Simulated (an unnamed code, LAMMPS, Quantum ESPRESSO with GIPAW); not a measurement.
# What 17O, 177Hf and 29Si NMR sees in a model amorphous hafnium silicate

The model is an amorphous hafnium silicate of 39 atoms, Hf2Si11O26, relaxed by DFT.

```
Hf Si O
1.0
     7.76937   -0.00431    0.18638
    -0.00431    8.08946    0.18453
     0.18638    0.18453    8.12887
Hf Si O
2 11 26
Direct
  0.31449 0.58815 0.33936
  0.33079 0.22359 0.83185
  0.74119 0.72818 0.97027
  0.68955 0.33320 0.70531
  0.09746 0.55392 0.97747
  0.52183 0.76347 0.64407
  0.58815 0.26778 0.36138
  0.96714 0.58364 0.53823
  0.92004 0.07905 0.87619
  0.17305 0.84587 0.73613
  0.94239 0.13516 0.23973
  0.75537 0.79425 0.32468
  0.31281 0.03235 0.23040
  0.29903 0.83629 0.27863
  0.16940 0.52227 0.15562
  0.65133 0.74737 0.15798
  0.50625 0.43304 0.28194
  0.79921 0.25383 0.32839
  0.87994 0.94626 0.26811
  0.65495 0.84303 0.49813
  0.94306 0.18108 0.03999
  0.14066 0.13723 0.29923
  0.33324 0.08588 0.03091
  0.88542 0.58001 0.97348
  0.48769 0.10384 0.30778
  0.60276 0.71915 0.82538
  0.55744 0.26909 0.56633
  0.42381 0.61322 0.56976
  0.81704 0.17729 0.73762
  0.81241 0.49143 0.65333
  0.55028 0.34197 0.86004
  0.03882 0.75970 0.61645
  0.37074 0.90962 0.67778
  0.87471 0.63632 0.36816
  0.18561 0.72825 0.90010
  0.16593 0.39966 0.86300
  0.84361 0.89960 0.92191
  0.10981 0.04122 0.77772
  0.13216 0.47433 0.49172
```

Atoms are numbered through the whole cell, in this order.

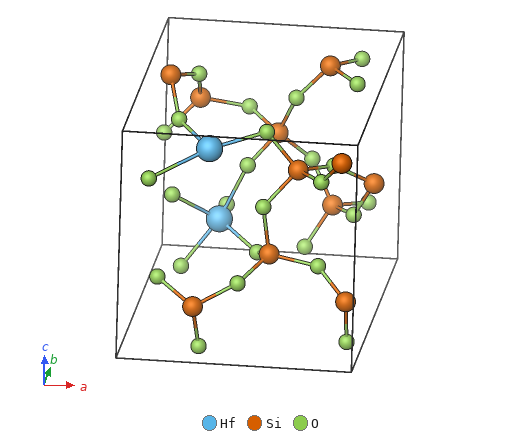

The relaxed model (hafnium blue, silicon orange, oxygen green).

```
atom      surroundings                                   further  mean bond (Å)  bridge angle (°)
 Hf1             Hf[5]                                 next 5 Si          2.040               142
 Hf2             Hf[4]        next 5 Si (an anion bridges three)          2.044               140
 Si3                Q4                                 next 4 Si          1.641               149
 Si4                Q4                           next 1 Hf, 3 Si          1.634               135
 Si5                Q4                           next 2 Hf, 2 Si          1.642               144
 Si6                Q4                           next 1 Hf, 3 Si          1.645               137
 Si7                Q4                           next 1 Hf, 3 Si          1.639               138
 Si8                Q4                           next 1 Hf, 3 Si          1.641               136
 Si9                Q4  next 1 Hf, 4 Si (an anion bridges three)          1.620               151
Si10                Q4  next 1 Hf, 4 Si (an anion bridges three)          1.652               134
Si11                Q4                                 next 4 Si          1.632               141
Si12                Q4                                 next 4 Si          1.633               139
Si13                Q4                           next 2 Hf, 2 Si          1.648               152
 O14  bridging Hf-O-Si                                         -          1.835               173
 O15  bridging Hf-O-Si                                         -          1.796               151
 O16  bridging Si-O-Si                                         -          1.666               126
 O17  bridging Hf-O-Si                                         -          1.802               137
 O18  bridging Si-O-Si                                         -          1.644               140
 O19  bridging Si-O-Si                                         -          1.605               158
 O20  bridging Si-O-Si                                         -          1.645               141
 O21  bridging Si-O-Si                                         -          1.633               136
 O22  bridging Si-O-Si                                         -          1.655               130
 O23  bridging Hf-O-Si                                         -          1.792               159
 O24  bridging Si-O-Si                                         -          1.653               140
 O25  bridging Si-O-Si                                         -          1.633               146
 O26  bridging Si-O-Si                                         -          1.646               156
 O27  bridging Si-O-Si                                         -          1.668               129
 O28  bridging Hf-O-Si                                         -          1.851               131
 O29  bridging Si-O-Si                                         -          1.610               143
 O30  bridging Si-O-Si                                         -          1.636               152
 O31  bridging Hf-O-Si                                         -          1.804               115
 O32  bridging Si-O-Si                                         -          1.664               147
 O33  bridging Si-O-Si                                         -          1.675               118
 O34  bridging Si-O-Si                                         -          1.622               130
 O35  bridging Si-O-Si                                         -          1.631               138
 O36  bridging Hf-O-Si                                         -          1.799               147
 O37  bridging Si-O-Si                                         -          1.606               173
 O38   O on 3 (HfSiSi)                                         -          1.904                 -
 O39  bridging Hf-O-Si                                         -          1.815               116
```

Estimate the calculated NMR parameters of the sites listed (PBE; shieldings by GIPAW, field gradients by a separate PAW run).

To turn shieldings into shifts, lines fitted to measured solids are used. 29Si: δ = (307.6 − σ) / 1.246, zero at TMS, fitted to 11 measured sites in Al2Si2O5(OH)4, Al2SiO5, BaSiO3, Li2Si2O5, LiAlSi2O6, Mg3Si4O10(OH)2, Na2Si2O5, SiO2 and SrLi2SiO4 and others, with a scatter of 1.4 ppm (standard error over the points kept). Those crystals were relaxed in atoms and cell by the unnamed code on the PAW set used for this model (soft_1). The σ that goes into the line is σ_iso plus the shape term of a spherical sample, 7.2 ppm here. The silicon line rests on four-coordinate oxides alone. Of the shifts, some of 29Si (fitted from -108.5 to -68 ppm) lie beyond the fitted range, where the error can exceed the scatter.

σ_iso holds no macroscopic shape term. C_Q is for 17O and 177Hf.

```csv
atom,σ_iso (ppm),span (ppm),δ_iso (ppm),C_Q (MHz),η_Q
Hf1,4705,1037,-,-2028.6,0.84
Hf2,5099,804,-,2959.4,0.39
Si3,440.8,53.1,-112.8,-,-
Si4,426.7,49.9,-101.4,-,-
Si5,433.2,65.2,-106.6,-,-
Si6,424.3,58.7,-99.5,-,-
Si7,428.5,59.3,-102.8,-,-
Si8,430.0,76.9,-104.1,-,-
Si9,431.2,55.0,-105.0,-,-
Si10,417.8,49.1,-94.2,-,-
Si11,431.1,57.8,-104.9,-,-
Si12,426.7,11.2,-101.4,-,-
Si13,430.4,65.5,-104.3,-,-
O14,91.1,-,-,-4.89,0.10
O15,87.1,-,-,-3.85,0.03
O16,186.0,-,-,-6.63,0.49
O17,65.7,-,-,-4.13,0.23
O18,212.5,-,-,-6.65,0.26
O19,197.1,-,-,-6.15,0.14
O20,176.9,-,-,-6.59,0.18
O21,187.7,-,-,-6.00,0.13
O22,201.8,-,-,-6.33,0.45
O23,-12.4,-,-,-4.27,0.29
O24,195.5,-,-,-6.89,0.18
O25,206.8,-,-,-6.28,0.22
O26,213.5,-,-,-7.45,0.08
O27,175.7,-,-,5.16,0.70
O28,78.6,-,-,-3.31,0.25
O29,197.7,-,-,-5.65,0.27
O30,197.4,-,-,-7.07,0.13
O31,6.0,-,-,-3.43,0.39
O32,184.4,-,-,-6.92,0.05
O33,166.4,-,-,4.69,0.91
O34,179.2,-,-,-5.22,0.35
O35,186.8,-,-,-5.71,0.15
O36,-14.7,-,-,-4.28,0.29
O37,194.7,-,-,-6.42,0.16
O38,171.7,-,-,4.88,0.78
O39,51.4,-,-,4.05,0.84
```

The shares of structural units belong to this one small cell, cooled at 100 K/ps, and are not those of a real glass. The swapped cations sit on sites inherited from the quenched model, so the network has not adjusted to them beyond a local relaxation. In tests on four oxide crystals this set-up gave field gradients 4 to 9 % above those of a second PAW code at oxygen, and 6 % below at Al in corundum. Spin-orbit coupling is missing, which matters for the heavy atoms and their light neighbours. Semilocal functionals place the empty d states of Hf too low, which deshields neighbouring O and F too much. The response used a single k-point, (¼, ¼, ¼). In tests on three oxide cells of about 25 atoms that left errors of 1 to 3.5 ppm on Si and Al, under 1 ppm on B, Li and H and 5 to 12 ppm on O (r.m.s., against a shifted 2×2×2 mesh); other nuclei were not tested. Spans missed by up to 10 ppm on Si and Al and by tens of ppm on O, so none are given for anions.

Wall times in the study that this comes from, which may hold more runs than are used here (PBE, Hf2Si11O26, 39 atoms), on shared hosts:

| program | run | k-mesh | cutoff | hardware | wall time |
| --- | --- | --- | --- | --- | --- |
| unnamed code | SCF and fields at the nuclei | 2×2×2 | 420 eV | 4 threads of Arm Neoverse V2 | 25 s |

Each time is that of one step. Some steps read the files of earlier runs, which need not all be listed here.

[Logs are printed without paths, hosts, clocks, repeated set-up lines and the standing remarks that a program may print on its own settings, such as how far it seeks lower states.]

[Hosts, paths, dates, database ids (printed as entryN), source tags and the programs' standing remarks are cut or masked in the printed files.]

[Where a shifted k mesh is named, it is that of the shielding runs; field gradients and relaxations by the unnamed code can have run on the unshifted mesh.]

[This study's Quantum ESPRESSO runs used a patched development version (8.0dev).]
